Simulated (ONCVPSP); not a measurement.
**Zn, ONCV: a sweep of the qcut of the p channel**

Aim: generate and test one potential in full, then change the qcut of the p channel and see what happens to hardness, ghosts and transferability.

The numbers are computed with ONCVPSP 4.0.1 (LDA (Perdew-Zunger), scalar-relativistic, spin-unpolarised reference atom).

**1. Settings**

The settings as typed:

```
element                 : zinc (Zn, Z = 30)
type                    : optimised norm-conserving Vanderbilt (ONCV)
frozen core             : [Ar]
valence charge          : 12
reference configuration : 3d10 4s1.75 4p0.25
partial waves           : 4s: rc 1.85 bohr, ncon 5, nbas 9, qcut 3.2 1/bohr, 2 projectors, debl 3.5 Ha; 4p: rc 3.20 bohr, ncon 4, nbas 8, qcut 2.6 1/bohr, 2 projectors, debl 1.9 Ha; 3d: rc 0.85 bohr, ncon 3, nbas 8, qcut 15 1/bohr, 2 projectors, debl 0.5 Ha
local potential         : polynomial inside 0.60 bohr (lpopt 5, dvloc0 -1 Ha)
core correction         : not asked for
```

An earlier all-electron run gives the scale for the radii.

All-electron outer shells of the reference configuration (LDA (Perdew-Zunger), scalar-relativistic, ld1.x):

| shell | level (eV) | outermost node (bohr) | outermost maximum (bohr) |
| --- | --- | --- | --- |
| 3s | -129.23 | 0.28 | 0.59 |
| 3p | -83.86 | 0.25 | 0.59 |
| 3d | -11.01 | – | 0.56 |
| 4s | -6.62 | 0.85 | 2.06 |
| 4p | -1.54 | 0.92 | 3.00 |

**2. Generation of the first potential**

Input file Zn.dat:

```
# ATOM AND REFERENCE CONFIGURATION
# atsym  z   nc   nv     iexc    psfile
  Zn 30.00    5    3        3      upf
#
#   n    l    f
    1    0    2.00
    2    0    2.00
    2    1    6.00
    3    0    2.00
    3    1    6.00
    3    2   10.00
    4    0    1.75
    4    1    0.25
#
# PSEUDOPOTENTIAL AND OPTIMIZATION
# lmax
    2
#
#   l,   rc,      ep,       ncon, nbas, qcut
    0    1.85    0.00    5    9    3.20
    1    3.20    0.00    4    8    2.60
    2    0.85    0.00    3    8   15.00
#
# LOCAL POTENTIAL
# lloc, lpopt,  rc(5),   dvloc0
    4    5    0.60   -1.00
#
# VANDERBILT-KLEINMAN-BYLANDER PROJECTORs
# l, nproj, debl
    0    2    3.50
    1    2    1.90
    2    2    0.50
#
# MODEL CORE CHARGE
# icmod, fcfact, rcfact
    0    0.00    0.00
#
# LOG DERIVATIVE ANALYSIS
# epsh1, epsh2, depsh
   -2.00    5.00    0.02
#
# OUTPUT GRID
# rlmax, drl
    6.00    0.01
#
# TEST CONFIGURATIONS
# ncnf
    4
# nvcnf
#   n    l    f
    3
    3    2   10.00
    4    0    2.00
    4    1    0.00
#
    3
    3    2   10.00
    4    0    1.00
    4    1    0.00
#
    3
    3    2   10.00
    4    0    0.00
    4    1    0.00
#
    3
    3    2    8.00
    4    0    0.00
    4    1    0.00
#
```

Run with:

```
oncvpsp.x < Zn.dat > Zn.out
```

Output in Zn.out (without the consistency checks and plot data):

```text
ONCVPSP  (Optimized Norm-Conservinng Vanderbilt PSeudopotential)
scalar-relativistic version 4.0.1

#   n    l    f        energy (Ha)
    1    0    2.00    -3.4940632E+02
    2    0    2.00    -4.2509992E+01
    2    1    6.00    -3.6897750E+01
    3    0    2.00    -4.7489605E+00
    3    1    6.00    -3.0819120E+00
    3    2   10.00    -4.0471774E-01
    4    0    1.75    -2.4342162E-01
    4    1    0.25    -5.6752777E-02

Reference configufation results
  iterations    36
  all-electron total energy (Ha)   -1.79327001D+03

Begin loop to  construct optimized pseudo wave functions
and semi-local pseudopoentials for all angular momenta

   Wellstate for l =  0  n =  6
     eigenvalue =   3.2566
     asymptotic potential =   3.7566
     half-point radius =  3.2591

Calculating optimized projector #   1

 for l=   0

    Fraction of norm inside rc  0.250215
    Optimizing pswf for qcut=   3.20 a_B^-1,  ecut=   5.11 Ha
    Residual kinetic energy error=  2.87D-03 Ha

    Energy error per electron        Cutoff
         Ha          eV             Ha
         0.01000     0.27211        3.73
         0.00100     0.02721        7.45
         0.00010     0.00272       28.60
         0.00001     0.00027       55.50

Calculating optimized projector #   2

 for l=   0

    Fraction of norm inside rc  0.118807
    Optimizing pswf for qcut=   3.20 a_B^-1,  ecut=   5.11 Ha
    Residual kinetic energy error=  1.94D-01 Ha

    Energy error per electron        Cutoff
         Ha          eV             Ha
         0.01000     0.27211       12.75
         0.00100     0.02721       31.73
         0.00010     0.00272       75.80
         0.00001     0.00027       88.81

   Wellstate for l =  1  n =  7
     eigenvalue =   1.8432
     asymptotic potential =   2.3432
     half-point radius =  6.1452

Calculating optimized projector #   1

 for l=   1

    Fraction of norm inside rc  0.374852
    Optimizing pswf for qcut=   2.60 a_B^-1,  ecut=   3.38 Ha
    Residual kinetic energy error=  3.48D-06 Ha

    Energy error per electron        Cutoff
         Ha          eV             Ha
         0.01000     0.27211        0.97
         0.00100     0.02721        1.68
         0.00010     0.00272        2.31
         0.00001     0.00027        2.92

Calculating optimized projector #   2

 for l=   1

    Fraction of norm inside rc  0.212931
    Optimizing pswf for qcut=   2.60 a_B^-1,  ecut=   3.38 Ha
    Residual kinetic energy error=  4.60D-03 Ha

    Energy error per electron        Cutoff
         Ha          eV             Ha
         0.01000     0.27211        2.96
         0.00100     0.02721        5.61
         0.00010     0.00272       22.90
         0.00001     0.00027       27.03

   Wellstate for l =  2  n =  4
     eigenvalue =   0.0953
     asymptotic potential =   0.5953
     half-point radius = 16.1121

Calculating optimized projector #   1

 for l=   2

    Fraction of norm inside rc  0.566945
    Optimizing pswf for qcut=  14.99 a_B^-1,  ecut= 112.36 Ha
    Residual kinetic energy error=  1.56D-04 Ha

    Energy error per electron        Cutoff
         Ha          eV             Ha
         0.01000     0.27211       86.73
         0.00100     0.02721      100.69
         0.00010     0.00272      136.32
         0.00001     0.00027      474.37

Calculating optimized projector #   2

 for l=   2

    Fraction of norm inside rc  0.005305
    Optimizing pswf for qcut=  14.99 a_B^-1,  ecut= 112.36 Ha
    Residual kinetic energy error=  1.74D-06 Ha

    Energy error per electron        Cutoff
         Ha          eV             Ha
         0.01000     0.27211       42.10
         0.00100     0.02721       68.62
         0.00010     0.00272       88.18
         0.00001     0.00027      102.22

Construct Vanderbilt / Kleinmman-Bylander projectors

B matrix Hermiticity error, ll=   0
   1   2   -1.7706E-04

  Orthonormal projector coefficients  1.6868E+01  1.3954E+00

B matrix Hermiticity error, ll=   1
   1   2    2.6229E-05

  Orthonormal projector coefficients  6.6655E+00  3.0114E-01

B matrix Hermiticity error, ll=   2
   1   2    1.7233E-05

  Orthonormal projector coefficients -1.2640E+01 -5.0540E+00

Pseudoatom total energy  -62.035459

Diagnostic tests using Vanderbilt-Kleinman-Bylander pseudopotentials
  1 or more projectors used as specified by nproj input data

   l    rcore       rmatch      e in        delta e   norm test  slope test

   0   1.8609097   1.9174109  -0.2434216  -0.0000007   1.0000190   1.0000056
   0   1.8609097   1.9174109   3.2565784   0.0000200   1.0002923   1.0002923

   1   3.2073144   3.3046954  -0.0567528  -0.0000001   1.0000049   1.0000099
   1   3.2073144   3.3046954   1.8432472   0.0000106   1.0000551   1.0000551

   2   0.8550427   0.8810036  -0.4047177  -0.0001735   1.0001382   0.9999061
   2   0.8550427   0.8810036   0.0952823  -0.0002697   1.0002919   1.0002919

 Testing for bound ghosts
   n   l    E NL Schr. Eq   E Basis Diag.   E Cutoff

       0                      -10.746567    100.07  WARNING - GHOST(-)
   1   0       -0.243422       -0.230645    100.07

       1                       -2.243054     29.28  WARNING - GHOST(-)
   2   1       -0.056753       -0.053183     29.28

   3   2       -0.404891       -0.371253    470.59

 Testing for highly-localized positive-energy ghosts
       l    <radius>/rc     E Basis Diag.   E Cutoff

       0        0.868811        6.160055    100.07  WARNING - GHOST(+)

Test configuration 0

   n   l     f        eae           eps        diff
   1   0  2.0000 -349.40632433
   2   0  2.0000  -42.50999187
   2   1  6.0000  -36.89774970
   3   0  2.0000   -4.74896053
   3   1  6.0000   -3.08191202
   3   2 10.0000   -0.40471774   -0.40489120   -1.73D-04
   4   0  1.7500   -0.24342162   -0.24342233   -7.06D-07
   4   1  0.2500   -0.05675278   -0.05675284   -5.90D-08

    Total energies and differences
      AE_ref= -1.79327001D+03  AE_tst= -1.79327001D+03  dif=  0.00D+00
      PS_ref= -6.20354593D+01  PS_tst= -6.20354593D+01  dif= -2.56D-13
      PSP excitation error=  2.56D-13

Test configuration 1

   n   l     f        eae           eps        diff
   1   0  2.0000 -349.38420129
   2   0  2.0000  -42.48891622
   2   1  6.0000  -36.87660621
   3   0  2.0000   -4.72687303
   3   1  6.0000   -3.05977572
   3   2 10.0000   -0.38300270   -0.38357495   -5.72D-04
   4   0  2.0000   -0.22878915   -0.22880252   -1.34D-05

    Total energies and differences
      AE_ref= -1.79327001D+03  AE_tst= -1.79331623D+03  dif= -4.62D-02
      PS_ref= -6.20354593D+01  PS_tst= -6.20816962D+01  dif= -4.62D-02
      PSP excitation error=  1.28D-05

Test configuration 2

   n   l     f        eae           eps        diff
   1   0  2.0000 -349.74402652
   2   0  2.0000  -42.84132821
   2   1  6.0000  -37.22966024
   3   0  2.0000   -5.08523716
   3   1  6.0000   -3.41855736
   3   2 10.0000   -0.73933420   -0.73788295    1.45D-03
   4   0  1.0000   -0.52726303   -0.52755891   -2.96D-04

    Total energies and differences
      AE_ref= -1.79327001D+03  AE_tst= -1.79294174D+03  dif=  3.28D-01
      PS_ref= -6.20354593D+01  PS_tst= -6.17070306D+01  dif=  3.28D-01
      PSP excitation error= -1.67D-04

Test configuration 3

psatom: WARNING lschvkbb convergence error n,l,iter=   2   1   4
ea(ii),et,emin,emax -6.161201E-02 -6.777321E-02 -6.777321E-02 -6.777321E-02
run_config: WARNING for fully non-local PS atom, stg. 1
 WARNING no output for configuration 4

Test configuration 4

psatom: WARNING lschvkbb convergence error n,l,iter=   2   1   3
ea(ii),et,emin,emax -5.675284E-02 -6.242812E-02 -6.242812E-02 -6.242812E-02
run_config: WARNING for fully non-local PS atom, stg. 1
 WARNING no output for configuration 5
```

Wall time 3.4 s (1 thread, shared host).

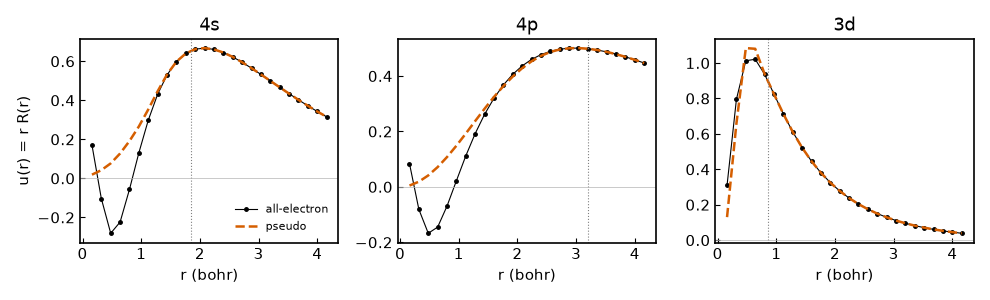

All-electron and pseudo partial waves (4s, 4p, 3d), with the matching radii dotted. The curves join 26 sampled radii, too few to resolve the innermost nodes.

**3. The configuration tests of the same run**

2 tests gave no usable energy difference (3d10 4s0 4p0; 3d8 4s0 4p0).

Excitation and ionisation energies from 3d10 4s1.75 4p0.25, with the error of the potential.

```csv
valence configuration,charge,ΔE all-electron (eV),error AE − PS (meV)
3d10 4s2 4p0,0,-1.258,+0.3
3d10 4s1 4p0,+1,8.932,-4.5
```

**4. Scattering by logarithmic derivatives**

Taken from the files of the generation run. The phase is arctan(r·R′/R) of the radial function R, unwrapped, with energies in Ha. A pole is an energy at which the radial function vanishes at the test radius. The pseudo phase is shifted by a multiple of π to meet the all-electron one at the reference energy. Levels narrower than the energy grid can be missing from the poles. The last column is the largest difference on the grid between −0.5 and +0.5 Ha.

| channel | radius (bohr) | reference (Ha) | poles AE | poles PS | window around the reference with phases within 0.05 rad (Ha) | largest difference near zero (rad) |
| --- | --- | --- | --- | --- | --- | --- |
| s | 1.88 | -0.24 | 2.14 | 2.14 | below 4.6 | 0.001 |
| p | 3.25 | -0.06 | 0.41, 2.65 | 0.40, 2.62 | below 3.3 | 0.001 |
| d | 0.87 | -0.40 | 2.96 | 2.96 | the whole range | 0.000 |

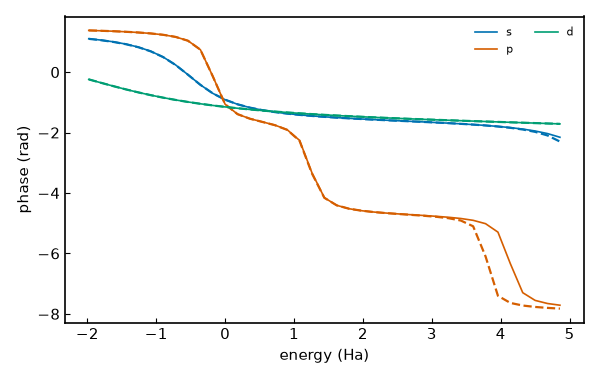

All-electron (solid) and pseudo (dashed) phases against energy.

**5. Plane-wave cutoff and ghosts**

From the same output: the cutoffs (Ha) at which the residual kinetic energy of the hardest occupied pseudo-wave falls to 1 and 0.1 mHa per electron are 101 Ha and 136 Ha.

The program's own ghost test: GHOST(-) flagged for s at -292.4 eV, p at -61.0 eV; GHOST(+) flagged for s at 167.6 eV.

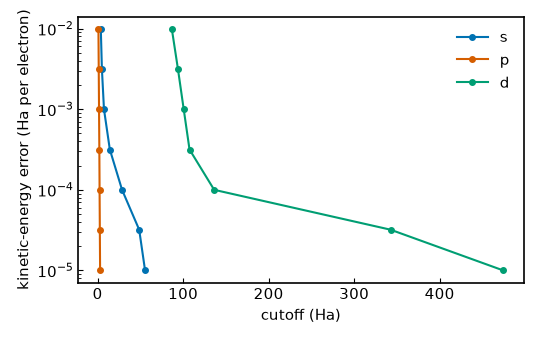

Convergence profile of the first projector's wave in each channel.

**6. Variant: qcut of the p channel (1/bohr) = 4**

Zn.dat: that of step 2 with these lines changed.

```diff
@@ -20,3 +20,3 @@
     0    1.85    0.00    5    9    3.20
-    1    3.20    0.00    4    8    2.60
+    1    3.20    0.00    4    8    4.00
     2    0.85    0.00    3    8   15.00
```

Run with:

```
oncvpsp.x < Zn.dat > Zn.out
```

Output in Zn.out (without the consistency checks and plot data):

```text
ONCVPSP  (Optimized Norm-Conservinng Vanderbilt PSeudopotential)
scalar-relativistic version 4.0.1

[... all-electron levels as in step 2 ...]

Begin loop to  construct optimized pseudo wave functions
and semi-local pseudopoentials for all angular momenta

   Wellstate for l =  0  n =  6
     eigenvalue =   3.2566
     asymptotic potential =   3.7566
     half-point radius =  3.2591

Calculating optimized projector #   1

 for l=   0

    Fraction of norm inside rc  0.250215
    Optimizing pswf for qcut=   3.20 a_B^-1,  ecut=   5.11 Ha
    Residual kinetic energy error=  2.87D-03 Ha

    Energy error per electron        Cutoff
         Ha          eV             Ha
         0.01000     0.27211        3.73
         0.00100     0.02721        7.45
         0.00010     0.00272       28.60
         0.00001     0.00027       55.50

Calculating optimized projector #   2

 for l=   0

    Fraction of norm inside rc  0.118807
    Optimizing pswf for qcut=   3.20 a_B^-1,  ecut=   5.11 Ha
    Residual kinetic energy error=  1.94D-01 Ha

    Energy error per electron        Cutoff
         Ha          eV             Ha
         0.01000     0.27211       12.75
         0.00100     0.02721       31.73
         0.00010     0.00272       75.80
         0.00001     0.00027       88.81

   Wellstate for l =  1  n =  7
     eigenvalue =   1.8432
     asymptotic potential =   2.3432
     half-point radius =  6.1452

Calculating optimized projector #   1

 for l=   1

    Fraction of norm inside rc  0.374852
    Optimizing pswf for qcut=   4.00 a_B^-1,  ecut=   7.99 Ha
    Residual kinetic energy error=  6.28D-08 Ha

    Energy error per electron        Cutoff
         Ha          eV             Ha
         0.01000     0.27211        0.96
         0.00100     0.02721        1.65
         0.00010     0.00272        2.92
         0.00001     0.00027        5.40

Calculating optimized projector #   2

 for l=   1

    Fraction of norm inside rc  0.212931
    Optimizing pswf for qcut=   4.00 a_B^-1,  ecut=   7.99 Ha
    Residual kinetic energy error=  4.57D-05 Ha

    Energy error per electron        Cutoff
         Ha          eV             Ha
         0.01000     0.27211        3.06
         0.00100     0.02721        5.11
         0.00010     0.00272        7.03
         0.00001     0.00027       17.10

   Wellstate for l =  2  n =  4
     eigenvalue =   0.0953
     asymptotic potential =   0.5953
     half-point radius = 16.1121

Calculating optimized projector #   1

 for l=   2

    Fraction of norm inside rc  0.566945
    Optimizing pswf for qcut=  14.99 a_B^-1,  ecut= 112.36 Ha
    Residual kinetic energy error=  1.56D-04 Ha

    Energy error per electron        Cutoff
         Ha          eV             Ha
         0.01000     0.27211       86.73
         0.00100     0.02721      100.69
         0.00010     0.00272      136.32
         0.00001     0.00027      474.37

Calculating optimized projector #   2

 for l=   2

    Fraction of norm inside rc  0.005305
    Optimizing pswf for qcut=  14.99 a_B^-1,  ecut= 112.36 Ha
    Residual kinetic energy error=  1.74D-06 Ha

    Energy error per electron        Cutoff
         Ha          eV             Ha
         0.01000     0.27211       42.10
         0.00100     0.02721       68.62
         0.00010     0.00272       88.18
         0.00001     0.00027      102.22

Construct Vanderbilt / Kleinmman-Bylander projectors

B matrix Hermiticity error, ll=   0
   1   2   -1.7706E-04

  Orthonormal projector coefficients  1.6868E+01  1.3954E+00

B matrix Hermiticity error, ll=   1
   1   2    2.6235E-05

  Orthonormal projector coefficients  6.6122E+00  2.5242E-01

B matrix Hermiticity error, ll=   2
   1   2    1.7233E-05

  Orthonormal projector coefficients -1.2640E+01 -5.0540E+00

Pseudoatom total energy  -62.033811

Diagnostic tests using Vanderbilt-Kleinman-Bylander pseudopotentials
  1 or more projectors used as specified by nproj input data

   l    rcore       rmatch      e in        delta e   norm test  slope test

   0   1.8609097   1.9174109  -0.2434216  -0.0000007   1.0000190   1.0000056
   0   1.8609097   1.9174109   3.2565784   0.0000200   1.0002923   1.0002923

   1   3.2073144   3.3046954  -0.0567528  -0.0000001   1.0000051   1.0000101
   1   3.2073144   3.3046954   1.8432472   0.0000106   1.0000549   1.0000549

   2   0.8550427   0.8810036  -0.4047177  -0.0001735   1.0001382   0.9999061
   2   0.8550427   0.8810036   0.0952823  -0.0002697   1.0002919   1.0002919

 Testing for bound ghosts
   n   l    E NL Schr. Eq   E Basis Diag.   E Cutoff

       0                      -10.746567    100.07  WARNING - GHOST(-)
   1   0       -0.243422       -0.230645    100.07

       1                       -2.472650     29.28  WARNING - GHOST(-)
   2   1       -0.056753       -0.053183     29.28

   3   2       -0.404891       -0.371253    470.59

 Testing for highly-localized positive-energy ghosts
       l    <radius>/rc     E Basis Diag.   E Cutoff

       0        0.868811        6.160055    100.07  WARNING - GHOST(+)

Test configuration 0

   n   l     f        eae           eps        diff
   1   0  2.0000 -349.40632433
   2   0  2.0000  -42.50999187
   2   1  6.0000  -36.89774970
   3   0  2.0000   -4.74896053
   3   1  6.0000   -3.08191202
   3   2 10.0000   -0.40471774   -0.40489120   -1.73D-04
   4   0  1.7500   -0.24342162   -0.24342233   -7.06D-07
   4   1  0.2500   -0.05675278   -0.05675284   -5.87D-08

    Total energies and differences
      AE_ref= -1.79327001D+03  AE_tst= -1.79327001D+03  dif=  0.00D+00
      PS_ref= -6.20338108D+01  PS_tst= -6.20338108D+01  dif= -1.99D-13
      PSP excitation error=  1.99D-13

Test configuration 1

   n   l     f        eae           eps        diff
   1   0  2.0000 -349.38420129
   2   0  2.0000  -42.48891622
   2   1  6.0000  -36.87660621
   3   0  2.0000   -4.72687303
   3   1  6.0000   -3.05977572
   3   2 10.0000   -0.38300270   -0.38351429   -5.12D-04
   4   0  2.0000   -0.22878915   -0.22878910    5.64D-08

    Total energies and differences
      AE_ref= -1.79327001D+03  AE_tst= -1.79331623D+03  dif= -4.62D-02
      PS_ref= -6.20338108D+01  PS_tst= -6.20800447D+01  dif= -4.62D-02
      PSP excitation error=  9.86D-06

Test configuration 2

   n   l     f        eae           eps        diff
   1   0  2.0000 -349.74402652
   2   0  2.0000  -42.84132821
   2   1  6.0000  -37.22966024
   3   0  2.0000   -5.08523716
   3   1  6.0000   -3.41855736
   3   2 10.0000   -0.73933420   -0.73780723    1.53D-03
   4   0  1.0000   -0.52726303   -0.52753486   -2.72D-04

    Total energies and differences
      AE_ref= -1.79327001D+03  AE_tst= -1.79294174D+03  dif=  3.28D-01
      PS_ref= -6.20338108D+01  PS_tst= -6.17053980D+01  dif=  3.28D-01
      PSP excitation error= -1.52D-04

Test configuration 3

psatom: WARNING lschvkbb convergence error n,l,iter=   2   1   4
ea(ii),et,emin,emax -6.160918E-02 -6.777010E-02 -6.777010E-02 -6.777010E-02
run_config: WARNING for fully non-local PS atom, stg. 1
 WARNING no output for configuration 4

Test configuration 4

psatom: WARNING lschvkbb convergence error n,l,iter=   2   1   3
ea(ii),et,emin,emax -5.675284E-02 -6.242812E-02 -6.242812E-02 -6.242812E-02
run_config: WARNING for fully non-local PS atom, stg. 1
 WARNING no output for configuration 5
```

Wall time 3.5 s (1 thread, shared host).

2 tests gave no usable energy difference (3d10 4s0 4p0; 3d8 4s0 4p0).

The tests as a table, with energies relative to 3d10 4s1.75 4p0.25.

```csv
valence configuration,charge,ΔE all-electron (eV),error AE − PS (meV)
3d10 4s2 4p0,0,-1.258,+0.3
3d10 4s1 4p0,+1,8.932,-4.1
```

Compared with the first run, the loose cutoff stays at 101 Ha, the largest error in the tests that it solved is -4.1 meV (3d10 4s1 4p0) and a bound ghost remains (s, p).

**7. Results**

Cutoffs, loose and tight: the cutoffs (Ha) at which the residual kinetic energy of the hardest occupied pseudo-wave falls to 1 and 0.1 mHa per electron; empty and scattering waves don't count. The number of plane waves in a given cell goes as the cutoff to the power 3/2; it is given for the loose cutoff, relative to the first potential. Test errors are all-electron less pseudo. The phase difference is the largest within 0.5 Ha of zero, over the channels with partial waves.

```tsv
qcut of the p channel (1/bohr)	outcome	cutoff, loose	cutoff, tight	plane waves, relative	bound ghosts	largest test error (meV)	phase difference near zero (rad)	swept channel's first wave, loose cutoff
2.6 (first)	generated	101 Ha	136 Ha	1.00	s, p	-4.5 (2 tests unsolved)	0.001	1.7 Ha
4	generated	101 Ha	136 Ha	1.00	s, p	-4.1 (2 tests unsolved)	0.001	1.6 Ha
```

**Reading.** The loose cutoff is 101 Ha at 2.6 and 101 Ha at 4. The cutoff of the swept channel's first wave is 1.7 Ha at 2.6 and 1.6 Ha at 4. Every potential shown has a bound ghost; this setting does not remove it.

The first potential by itself. It has a bound ghost (s, p), a state that the atom doesn't have, and that rules the file out. The worst unpolarised test, 3d10 4s1 4p0, is off by 4.5 meV on 8.9 eV; by total energies transferability rates as very good where solved. Atomic tests can pass in spite of a ghost, since they solve only for the levels asked. Of the tests 2 gave no usable energy difference, which is a warning in itself.
